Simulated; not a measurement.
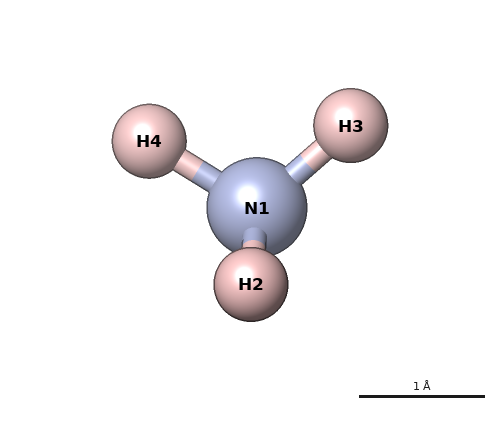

Orthographic view with a scale bar. The geometry was computed by an optimisation with PBE0-D4/def2-TZVP.

Reconstruct the coordinates (Å) as seen: x to the right, y up, z towards the viewer, origin at the mean of the atomic positions.

```xyz
4
NH3
N    0.04  -0.14  -0.24
H   -0.01  -0.76   0.56
H    0.79   0.51  -0.07
H   -0.82   0.39  -0.26
```

Timing: the PBE0-D4/def2-TZVP relaxation behind this (4 atoms in its input) took 0.8 s (wall time) on 4 threads of Arm Neoverse V1. The host was shared, and the program was a development build.
